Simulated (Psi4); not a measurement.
# C₄: interaction calculation (part 1 of 4)

- system: C₄
- method: SCS-MP2/aug-cc-pVTZ, RHF (Psi4 1.11)

The geometry comes from this level: GFN2-xTB.

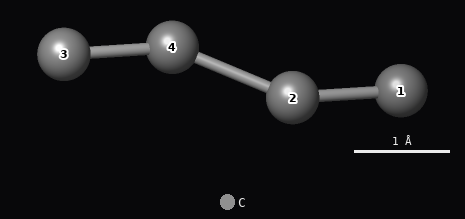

Figure 1. The structure (ball-and-stick view, seen at a tilt; atoms are numbered from 1 in the order of the input). Bond lengths as drawn: C–C 1.21 to 1.37 Å.

The input (job.dat):
```
memory 1600 mb

molecule {
  0 1
  C      1.287480     1.280200    -0.253940
  C      0.593430     0.339040     0.063820
  --
  0 1
  C     -1.286750    -1.280330     0.254730
  C     -0.594160    -0.338900    -0.064620
  symmetry c1
  no_reorient
  no_com
}

set basis aug-cc-pVTZ
set freeze_core true
set basis_guess STO-3G

e_tot, wfn = energy("scs-mp2", bsse_type='nocp', return_wfn=True)
```

Hardware: 1 thread of Intel Xeon @ 2.60GHz (Ice Lake), 24 GiB of memory available, shared host.

Run as:
```bash
psi4 -n 1 job.dat job.out
```

The program's output:
```
Psi4 1.11 release

  //>>>>>>>>>>>>>>>>>>>>>>>>>>>>>>>>>>>//
  //   ManyBody Setup: N-Body Levels 2 //
  //<<<<<<<<<<<<<<<<<<<<<<<<<<<<<<<<<<<//

    Model chemistry "(auto)" (§A):          3
        Number of 1-body computations:      2 (nocp: 2, cp: 0, vmfc_compute: 0)
        Number of 2-body computations:      1 (nocp: 1, cp: 0, vmfc_compute: 0)

    -----------------------------------------------------------------------
                               Psi4 1.11 release

    h
    h
    h

    -----------------------------------------------------------------------

    Memory:     1.5 GiB
    Threads:    1
                ecpint, einsums, f̶o̶r̶t̶e̶, gauxc, gcp, g̶d̶m̶a̶, geometric, g̶p̶u̶_̶d̶f̶c̶c̶,
                i̶n̶t̶e̶g̶r̶a̶t̶o̶r̶x̶x̶, i̶p̶i̶, libefp, m̶d̶i̶, m̶p̶2̶d̶, m̶r̶c̶c̶, ooo,
                o̶p̶e̶n̶f̶e̶r̶m̶i̶o̶n̶p̶s̶i̶4̶, pcmsolver, p̶s̶i̶4̶f̶o̶c̶k̶c̶i̶, p̶s̶i̶x̶a̶s̶,
                p̶y̶e̶i̶n̶s̶u̶m̶s̶, r̶e̶s̶p̶, s̶i̶m̶i̶n̶t̶, s̶n̶s̶m̶p̶2̶,
                v̶2̶r̶d̶m̶_̶c̶a̶s̶s̶c̶f̶

  //>>>>>>>>>>>>>>>>>>>>>>>>>>>>>>>>>>>//
  //      Guess SCF, STO-3G Basis      //
  //<<<<<<<<<<<<<<<<<<<<<<<<<<<<<<<<<<<//

   => Loading Basis Set <=

    Name: STO-3G
    Role: ORBITAL
    Keyword: BASIS

         ---------------------------------------------------------
                           SCF Castup computation
         ---------------------------------------------------------
                                   SCF
                              RHF Reference
                        1 Threads,   1525 MiB Core
         ---------------------------------------------------------

  ==> Geometry <==

    Molecular point group: c1
    Full point group: C1

    Geometry (in Bohr), charge = 0, multiplicity = 1:

       Center              X                  Y                   Z               Mass
    ------------   -----------------  -----------------  -----------------  -----------------
         C            2.432984592004     2.419227385811    -0.479877052299    12.000000000000
         C            1.121420174630     0.640692745575     0.120602321327    12.000000000000

  Running in c1 symmetry.

  Rotational constants: A =     28.44174  B =      0.37137  C =      0.36658 [cm^-1]
  Rotational constants: A = 852661.83635  B =  11133.29421  C =  10989.79925 [MHz]
  Nuclear repulsion =   15.720730618396203

  Charge       = 0
  Multiplicity = 1
  Electrons    = 12
  Nalpha       = 6
  Nbeta        = 6

  ==> Algorithm <==

  SCF Algorithm Type is PK.
  DIIS enabled.
  MOM disabled.
  Fractional occupation disabled.
  Guess Type is SAD.
  Energy threshold   = 1.00e-08
  Density threshold  = 1.00e-08
  Integral threshold = 1.00e-12

  ==> Primary Basis <==

  Basis Set: STO-3G
    Blend: STO-3G
    Number of shells: 6
    Number of basis functions: 10
    Number of Cartesian functions: 10
    Spherical Harmonics?: true
    Max angular momentum: 1

  ==> Integral Setup <==

  Using in-core PK algorithm.
   Calculation information:
      Number of atoms:                   2
      Number of AO shells:               6
      Number of primitives:             18
      Number of atomic orbitals:        10
      Number of basis functions:        10

      Integral cutoff                 1.00e-12
      Number of threads:                 1

  Performing in-core PK
  Using 3080 doubles for integral storage.
  We computed 231 shell quartets total.
  Whereas there are 231 unique shell quartets.

  ==> DiskJK: Disk-Based J/K Matrices <==

    J tasked:                  Yes
    K tasked:                  Yes
    wK tasked:                  No
    Memory [MiB]:             1144
    Schwarz Cutoff:          1E-12

  Minimum eigenvalue in the overlap matrix is 1.4470875501E-01.
  Reciprocal condition number of the overlap matrix is 7.4512211723E-02.
    Using symmetric orthogonalization.

  ==> Pre-Iterations <==

  SCF Guess: Superposition of Atomic Densities via on-the-fly atomic UHF (no occupation information).

   -------------------------
    Irrep   Nso     Nmo
   -------------------------
     A         10      10
   -------------------------
    Total      10      10
   -------------------------

  ==> Iterations <==

                        Total Energy        Delta E     RMS |[F,P]|

   @RHF iter SAD:   -73.20922635457664   -7.32092e+01   0.00000e+00
   @RHF iter   1:   -74.39974721267919   -1.19052e+00   1.22065e-02 ADIIS/DIIS
   @RHF iter   2:   -74.41822945062685   -1.84822e-02   4.66412e-03 ADIIS/DIIS
   @RHF iter   3:   -74.42123354354466   -3.00409e-03   2.69440e-04 ADIIS/DIIS
   @RHF iter   4:   -74.42123926948831   -5.72594e-06   1.26464e-05 DIIS
   @RHF iter   5:   -74.42123927933109   -9.84278e-09   1.50291e-06 DIIS
   @RHF iter   6:   -74.42123927964683   -3.15737e-10   3.54668e-08 DIIS
   @RHF iter   7:   -74.42123927964707   -2.41585e-13   3.63451e-09 DIIS
  Energy and wave function converged.

  ==> Post-Iterations <==

    Orbital Energies [Eh]
    ---------------------

    Doubly Occupied:

       1A    -11.055834     2A    -11.053822     3A     -0.983738
       4A     -0.422463     5A     -0.382598     6A     -0.382598

    Virtual:

       7A      0.028695     8A      0.358669     9A      0.358669
      10A      1.199937

    Final Occupation by Irrep:
              A
    DOCC [     6 ]
    NA   [     6 ]
    NB   [     6 ]

  @RHF Final Energy:   -74.42123927964707

   => Energetics <=

    Nuclear Repulsion Energy =             15.7207306183962032
    One-Electron Energy =                -131.7218331994598088
    Two-Electron Energy =                  41.5798633014165304
    Total Energy =                        -74.4212392796470681

Computation Completed

  //>>>>>>>>>>>>>>>>>>>>>>>>>>>>>>>>>>>//
  //                SCF                //
  //<<<<<<<<<<<<<<<<<<<<<<<<<<<<<<<<<<<//

   => Loading Basis Set <=

    Name: AUG-CC-PVTZ
    Role: ORBITAL
    Keyword: BASIS

         ---------------------------------------------------------
                                   SCF
                              RHF Reference
                        1 Threads,   1525 MiB Core
         ---------------------------------------------------------

  ==> Primary Basis <==

  Basis Set: AUG-CC-PVTZ
    Blend: AUG-CC-PVTZ
    Number of shells: 28
    Number of basis functions: 92
    Number of Cartesian functions: 110
    Spherical Harmonics?: true
    Max angular momentum: 3

  Computing basis projection from STO-3G to AUG-CC-PVTZ

  ==> Integral Setup <==

  Using in-core PK algorithm.
   Calculation information:
      Number of atoms:                   2
      Number of AO shells:              28
      Number of primitives:             60
      Number of atomic orbitals:       110
      Number of basis functions:        92

      Integral cutoff                 1.00e-12
      Number of threads:                 1

  Performing in-core PK
  Using 18305562 doubles for integral storage.
  We computed 82621 shell quartets total.
  Whereas there are 82621 unique shell quartets.

  ==> DiskJK: Disk-Based J/K Matrices <==

    J tasked:                  Yes
    K tasked:                  Yes
    wK tasked:                  No
    Memory [MiB]:             1144
    Schwarz Cutoff:          1E-12

  Minimum eigenvalue in the overlap matrix is 6.4405598676E-05.
  Reciprocal condition number of the overlap matrix is 1.2473690568E-05.
    Using symmetric orthogonalization.

  ==> Pre-Iterations <==

  SCF Guess: Orbitals guess was supplied from a previous computation.

   -------------------------
    Irrep   Nso     Nmo
   -------------------------
     A         92      92
   -------------------------
    Total      92      92
   -------------------------

  ==> Iterations <==

                        Total Energy        Delta E     RMS |[F,P]|

   @RHF iter   0:   -75.26405547569279   -7.52641e+01   5.68215e-03
   @RHF iter   1:   -75.39632823235678   -1.32273e-01   8.85288e-04 ADIIS/DIIS
   @RHF iter   2:   -75.40021477413322   -3.88654e-03   1.86747e-04 ADIIS/DIIS
   @RHF iter   3:   -75.40049457320875   -2.79799e-04   3.36799e-05 DIIS
   @RHF iter   4:   -75.40050816043114   -1.35872e-05   6.19816e-06 DIIS
   @RHF iter   5:   -75.40050860212764   -4.41696e-07   7.17031e-07 DIIS
   @RHF iter   6:   -75.40050860708988   -4.96223e-09   1.43565e-07 DIIS
   @RHF iter   7:   -75.40050860718971   -9.98313e-11   2.23100e-08 DIIS
   @RHF iter   8:   -75.40050860719619   -6.48015e-12   3.46321e-09 DIIS
  Energy and wave function converged.

  ==> Post-Iterations <==

    Final Occupation by Irrep:
              A
    DOCC [     6 ]
    NA   [     6 ]
    NB   [     6 ]

  @RHF Final Energy:   -75.40050860719619

   => Energetics <=

    Nuclear Repulsion Energy =             15.7207306183962032
    One-Electron Energy =                -131.8105734641093818
    Two-Electron Energy =                  40.6893342385169916
    Total Energy =                        -75.4005086071961870

Computation Completed

Properties will be evaluated at   0.000000,   0.000000,   0.000000 [a0]

Properties computed using the SCF density matrix

 Multipole Moments:

 ------------------------------------------------------------------------------------
     Multipole            Electronic (a.u.)      Nuclear  (a.u.)        Total (a.u.)
 ------------------------------------------------------------------------------------

 L = 1.  Multiply by 2.5417464519 to convert [e a0] to [Debye]
 Dipole X            :        -21.3264286           21.3264286           -0.0000000
 Dipole Y            :        -18.3595208           18.3595208           -0.0000000
 Dipole Z            :          2.1556484           -2.1556484            0.0000000
 Magnitude           :                                                    0.0000000

 ------------------------------------------------------------------------------------

	total time  =          2 seconds =       0.03 minutes
 MINTS: Wrapper to libmints.

   Calculation information:
      Number of threads:                 1
      Number of atoms:                   2
      Number of AO shells:              28
      Number of SO shells:              28
      Number of primitives:             60
      Number of atomic orbitals:       110
      Number of basis functions:        92

      Number of irreps:                  1
      Integral cutoff                 1.00e-12
      Number of functions per irrep: [  92 ]

 OEINTS: Overlap, kinetic, potential, dipole, and quadrupole integrals
         stored in file 35.

      Computing two-electron integrals...done
      Computed 8105287 non-zero two-electron integrals.
        Stored in file 33.

  Module OCC Options:
  ----------------------------------------------------------------------------
  ACTIVE                        => (empty)
  BASIS_RELATIVISTIC            => (empty)
  BENCH                         => (empty)
  CACHELEVEL                    => (empty)
  CCL_ENERGY                    => (empty)
  CC_MAXITER                    => (empty)
  CC_TYPE                       => (empty)
  CEPA_OS_SCALE                 => (empty)
  CEPA_SOS_SCALE                => (empty)
  CEPA_SS_SCALE                 => (empty)
  CEPA_TYPE                     => (empty)
  CI_TYPE                       => (empty)
  CUBEPROP_BASIS_FUNCTIONS      => (empty)
  CUBEPROP_FILEPATH             => (empty)
  CUBEPROP_ISOCONTOUR_THRESHOLD => (empty)
  CUBEPROP_ORBITALS             => (empty)
  CUBEPROP_TASKS                => (empty)
  CUBIC_BASIS_TOLERANCE         => (empty)
  CUBIC_BLOCK_MAX_POINTS        => (empty)
  CUBIC_GRID_OVERAGE            => (empty)
  CUBIC_GRID_SPACING            => (empty)
  CUTOFF                        => (empty)
  DDX                           => (empty)
  DEBUG                         => (empty)
  DERTYPE                       => (empty)
  DF_BASIS_CC                   => (empty)
  DIE_IF_NOT_CONVERGED          => (empty)
  DIIS_MAX_VECS                 => (empty)
  DIIS_MIN_VECS                 => (empty)
  DKH_ORDER                     => (empty)
  DOCC                          => (empty)
  DO_DIIS                       => (empty)
  DO_LEVEL_SHIFT                => (empty)
  DO_SCS                        => (empty)
  DO_SOS                        => (empty)
  E3_SCALE                      => (empty)
  EA_POLES                      => (empty)
  EKT_EA                        => (empty)
  EKT_IP                        => (empty)
  EP_EA_POLES                   => (empty)
  EP_IP_POLES                   => (empty)
  EP_MAXITER                    => (empty)
  EXTERNAL_POTENTIAL_SYMMETRY   => (empty)
  E_CONVERGENCE                 => 1e-06           !
  FREEZE_CORE                   => TRUE            !
  FREEZE_CORE_POLICY            => (empty)
  FROZEN_DOCC                   => (empty)
  FROZEN_UOCC                   => (empty)
  INTEGRAL_PACKAGE              => (empty)
  IP_POLES                      => (empty)
  LEVEL_SHIFT                   => (empty)
  LITERAL_CFOUR                 => (empty)
  LS_THC_BASIS_TOLERANCE        => (empty)
  LS_THC_DF                     => (empty)
  LS_THC_PRUNING_SCHEME         => (empty)
  LS_THC_RADIAL_POINTS          => (empty)
  LS_THC_SPHERICAL_POINTS       => (empty)
  LS_THC_S_EPSILON              => (empty)
  LS_THC_WEIGHTS_TOLERANCE      => (empty)
  MAT_NUM_COLUMN_PRINT          => (empty)
  MAX_MOGRAD_CONVERGENCE        => (empty)
  MAX_RADIAL_MOMENT             => (empty)
  MBIS_D_CONVERGENCE            => (empty)
  MBIS_MAXITER                  => (empty)
  MBIS_PRUNING_SCHEME           => (empty)
  MBIS_RADIAL_POINTS            => (empty)
  MBIS_SPHERICAL_POINTS         => (empty)
  MOGRAD_DAMPING                => (empty)
  MOLDEN_WITH_VIRTUAL           => (empty)
  MO_MAXITER                    => (empty)
  MO_READ                       => (empty)
  MO_STEP_MAX                   => (empty)
  MO_WRITE                      => (empty)
  MP2_OS_SCALE                  => (empty)
  MP2_SOS_SCALE                 => (empty)
  MP2_SOS_SCALE2                => (empty)
  MP2_SS_SCALE                  => (empty)
  MP2_TYPE                      => (empty)
  MP_TYPE                       => (empty)
  NAT_ORBS                      => (empty)
  NUM_FROZEN_DOCC               => (empty)
  NUM_FROZEN_UOCC               => (empty)
  NUM_GPUS                      => (empty)
  OCC_ORBS_PRINT                => (empty)
  OEPROP                        => (empty)
  OPT_METHOD                    => (empty)
  ORBITAL_OPTIMIZER_PACKAGE     => (empty)
  ORB_OPT                       => FALSE           !
  ORB_RESP_SOLVER               => (empty)
  ORTH_TYPE                     => (empty)
  OS_SCALE                      => (empty)
  PARENT_SYMMETRY               => (empty)
  PCG_BETA_TYPE                 => (empty)
  PCG_CONVERGENCE               => (empty)
  PCG_MAXITER                   => (empty)
  PCM                           => (empty)
  PE                            => (empty)
  PRINT                         => (empty)
  PRINT_NOONS                   => (empty)
  PROPERTIES                    => (empty)
  PROPERTIES_ORIGIN             => (empty)
  PUREAM                        => (empty)
  QC_MODULE                     => (empty)
  RAS1                          => (empty)
  RAS2                          => (empty)
  RAS3                          => (empty)
  RAS4                          => (empty)
  RELATIVISTIC                  => (empty)
  RELAXED                       => (empty)
  REMP_A                        => (empty)
  RESTRICTED_DOCC               => (empty)
  RESTRICTED_UOCC               => (empty)
  RMS_MOGRAD_CONVERGENCE        => (empty)
  R_CONVERGENCE                 => (empty)
  SCF_TYPE                      => (empty)
  SCREENING                     => (empty)
  SCS_TYPE                      => (empty)
  SOCC                          => (empty)
  SOS_TYPE                      => (empty)
  SPIN_SCALE_TYPE               => SCS             !
  SS_SCALE                      => (empty)
  SYMMETRIZE                    => (empty)
  TPDM_ABCD_TYPE                => (empty)
  WFN                           => (empty)
  WFN_TYPE                      => OMP2            !
  WRITER_FILE_LABEL             => (empty)
  ZORA_BASIS_TOLERANCE          => (empty)
  ZORA_NR_DEBUG                 => (empty)
  ZORA_PRUNING_SCHEME           => (empty)
  ZORA_RADIAL_POINTS            => (empty)
  ZORA_SPHERICAL_POINTS         => (empty)

 ==============================================================================
 ==============================================================================
 ==============================================================================

                             MP2
```

The Psi4 run behind this (4 atoms in its input) took 91 s on one thread of Intel Xeon at 2.6 GHz (Ice Lake). The machine was shared, so the time is rough.
